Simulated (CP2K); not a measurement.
# 1,3-dithiolane: bond lengths and angles

1,3-dithiolane (C₃H₆S₂), its geometry optimised with PBE in CP2K. Hydrogen atoms carry no label.

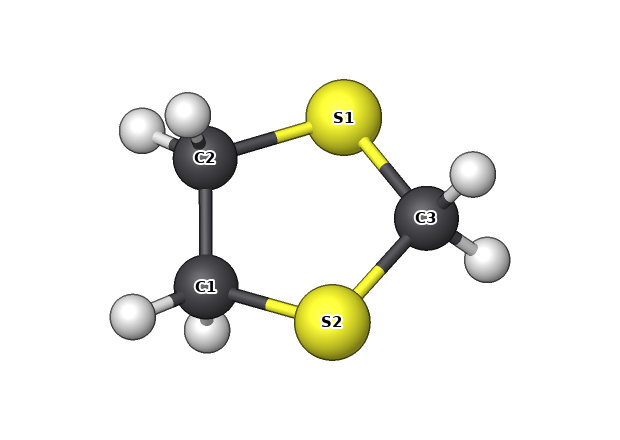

The atoms other than hydrogen don't lie in one plane. Among the bonds without hydrogen the shortest is a C–C bond with 1.523 Å, the longest an S–C bond with 1.831 Å.

| bond | length (Å) |
| --- | --- |
| C1–C2 | 1.523 |
| C1–S2 | 1.820 |
| C2–S1 | 1.820 |
| S1–C3 | 1.831 |
| C3–S2 | 1.831 |

```
   angle  degrees
C2–C1–S2    107.1
C1–C2–S1    107.2
C2–S1–C3     96.3
S1–C3–S2    110.4
C1–S2–C3     96.3
```

Measured cost: 1.9 min on 2 threads of Arm Neoverse V1, shared host (CP2K, relaxation, PBE, C3H6S2, 11 atoms, basis TZV2P-MOLOPT).
